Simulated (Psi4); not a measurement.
# r2SCAN/pcseg-3 (density fitting, sweep point 4) run of NSF3 (thiazyl trifluoride)

Aim: the vertical ionisation energy of NSF3 (thiazyl trifluoride) at r2SCAN/pcseg-3 (density fitting, sweep point 4), from 2 runs. 

The results are computed with Psi4 1.11.

### 1 The structure to begin with

The species is NSF3 (5 atoms), meant as a singlet with charge 0. As SMILES, `N#S(F)(F)F`. The shape is that of a PBE0-D4/def2-TZVP optimisation.

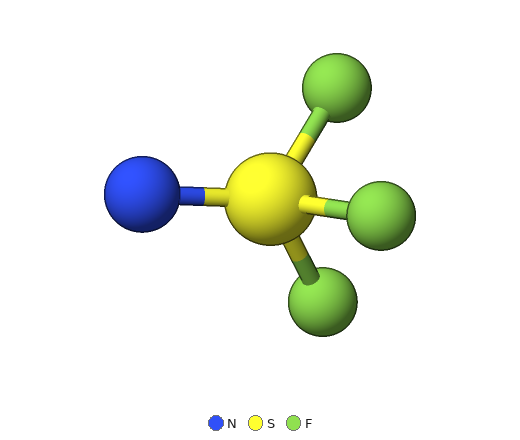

Viewed from a chosen angle; nitrogen blue, sulfur yellow, fluorine green.

### 2 The energy at r2SCAN/pcseg-3 (density fitting, sweep point 4)

calc.inp reads:

```
memory 1.6 GB

molecule {
  0 1
  N     -0.349630    -0.004150     1.591380
  S     -0.047340    -0.000560     0.215490
  F      1.023370    -0.939300    -0.408980
  F     -1.108620    -0.317610    -0.875740
  F      0.482210     1.261610    -0.522150
  units angstrom
  symmetry c1
}

set globals {
  basis pcseg-3
  reference rks
  puream true
  scf_type df
  dft_radial_points 99
  dft_spherical_points 590
}

e, wfn = energy('r2scan', return_wfn=True)
```

The run is started by

```console
$ psi4 -i calc.inp -o calc.out -n 1
```

calc.out:

```text
[...]
  Running in c1 symmetry.
[...]
  Nuclear repulsion =  284.226728899419811
[...]
  Multiplicity = 1
[...]
  Nalpha       = 25
  Nbeta        = 25
[...]
    Number of basis functions: 304
[...]
   @DF-RKS iter   1:  -752.01272421176020    6.75584e-01   3.34531e-03 DIIS/ADIIS
[...]
   @DF-RKS iter   9:  -752.41463969897393   -9.73959e-08   1.47499e-07 DIIS
[...]
    Orbital Energies [Eh]
    ---------------------
    Doubly Occupied:
       1A    -88.791806     2A    -24.582213     3A    -24.582204
       4A    -24.582202     5A    -14.190711     6A     -8.092192
       7A     -6.036051     8A     -6.036051     9A     -6.032498
      10A     -1.329550    11A     -1.248076    12A     -1.248072
      13A     -0.935536    14A     -0.707650    15A     -0.609060
      16A     -0.609059    17A     -0.523111    18A     -0.503516
      19A     -0.503514    20A     -0.457793    21A     -0.457792
      22A     -0.441210    23A     -0.373843    24A     -0.314517
      25A     -0.314516
[...]
  @DF-RKS Final Energy:  -752.41463969897393
   => Energetics <=
    Nuclear Repulsion Energy =            284.2267288994198111
    One-Electron Energy =               -1605.3168719666416564
    Two-Electron Energy =                 632.6193504121620208
    DFT Exchange-Correlation Energy =     -63.9438470439141824
    Empirical Dispersion Energy =           0.0000000000000000
    VV10 Nonlocal Energy =                  0.0000000000000000
    Total Energy =                       -752.4146396989739287
[...]
 Multipole Moments:
 ------------------------------------------------------------------------------------
     Multipole            Electronic (a.u.)      Nuclear  (a.u.)        Total (a.u.)
 ------------------------------------------------------------------------------------
 L = 1.  Multiply by 2.5417464519 to convert [e a0] to [Debye]
 Dipole X            :          0.5209599           -0.3438495            0.1771104
 Dipole Y            :          0.0061965           -0.0040747            0.0021219
 Dipole Z            :         -2.3711869            1.5651108           -0.8060761
 Magnitude           :                                                    0.8253068
[...]
```

Run time: 3 min. Hardware: 1 thread of Intel Xeon at 2.70GHz, shared host; peak memory 1.3 GiB.

### 3 The doublet cation at the same level

f3ns.dat reads:

```
memory 1.6 GB

molecule m {
  1 2
  N     -0.349630    -0.004150     1.591380
  S     -0.047340    -0.000560     0.215490
  F      1.023370    -0.939300    -0.408980
  F     -1.108620    -0.317610    -0.875740
  F      0.482210     1.261610    -0.522150
  symmetry c1
}

set globals {
  basis                pcseg-3
  reference            uks
  puream               true
  scf_type             df
  dft_radial_points    99
  dft_spherical_points 590
  maxiter              100
}

e, wfn = energy('r2scan', return_wfn=True)
```

The run is started by

```console
$ psi4 f3ns.dat f3ns.out -n 1
```

f3ns.out:

```text
[...]
  Running in c1 symmetry.
[...]
  Nuclear repulsion =  284.226728899419811
[...]
  Multiplicity = 2
[...]
  Nalpha       = 25
  Nbeta        = 24
[...]
    Number of basis functions: 304
[...]
   @DF-UKS iter   1:  -751.67221439360128    1.01609e+00   2.70018e-03 ADIIS/DIIS
[...]
   @DF-UKS iter  10:  -751.96573196584711   -4.14072e-07   6.71155e-07 DIIS
[...]
   @S^2 Observed:                7.546297709E-01
[...]
    Orbital Energies [Eh]
    ---------------------
    Alpha Occupied:
       1A    -89.115802     2A    -24.867374     3A    -24.864391
       4A    -24.847318     5A    -14.561864     6A     -8.414444
       7A     -6.360970     8A     -6.356864     9A     -6.355210
      10A     -1.601877    11A     -1.520592    12A     -1.509319
      13A     -1.301222    14A     -0.983248    15A     -0.887677
      16A     -0.874047    17A     -0.795087    18A     -0.765548
      19A     -0.763695    20A     -0.731549    21A     -0.716282
      22A     -0.700612    23A     -0.694368    24A     -0.679252
      25A     -0.635323
    Alpha Virtual:
[...]
  @DF-UKS Final Energy:  -751.96573196584711
   => Energetics <=
    Nuclear Repulsion Energy =            284.2267288994198111
    One-Electron Energy =               -1590.7183618026758722
    Two-Electron Energy =                 618.0836451047235869
    DFT Exchange-Correlation Energy =     -63.5577441673146453
    Empirical Dispersion Energy =           0.0000000000000000
    VV10 Nonlocal Energy =                  0.0000000000000000
    Total Energy =                       -751.9657319658471124
[...]
 Multipole Moments:
 ------------------------------------------------------------------------------------
     Multipole            Electronic (a.u.)      Nuclear  (a.u.)        Total (a.u.)
 ------------------------------------------------------------------------------------
 L = 1.  Multiply by 2.5417464519 to convert [e a0] to [Debye]
 Dipole X            :          0.2613068           -0.3438495           -0.0825427
 Dipole Y            :         -0.0356286           -0.0040747           -0.0397032
 Dipole Z            :         -1.2740395            1.5651108            0.2910713
 Magnitude           :                                                    0.3051428
[...]
```

Wall time 4.2 min (1 thread of Intel Xeon at 2.70GHz, shared host); peak memory 1.3 GiB.

### 4 Results

Level: r2SCAN/pcseg-3 (density fitting, sweep point 4).

```
                                          quantity          value
                        singlet NSF3: total energy  -752.41464 Eh
                       singlet NSF3: dipole moment         2.10 D
                         singlet NSF3: HOMO energy       -8.56 eV
                         singlet NSF3: LUMO energy       -2.06 eV
                       singlet NSF3: HOMO–LUMO gap        6.50 eV
                      doublet cation: total energy  -751.96573 Eh
doublet cation: HOMO energy (highest over α and β)      -16.96 eV
 doublet cation: LUMO energy (lowest over α and β)      -15.73 eV
                              doublet cation: ⟨S²⟩          0.755
vertical ionisation energy (to the doublet cation)      12.215 eV
```

In words: Removing an electron at fixed nuclei costs 12.22 eV (282 kcal/mol). −ε(HOMO) before ionisation, 8.56 eV, is 3.66 eV below this ionisation energy.
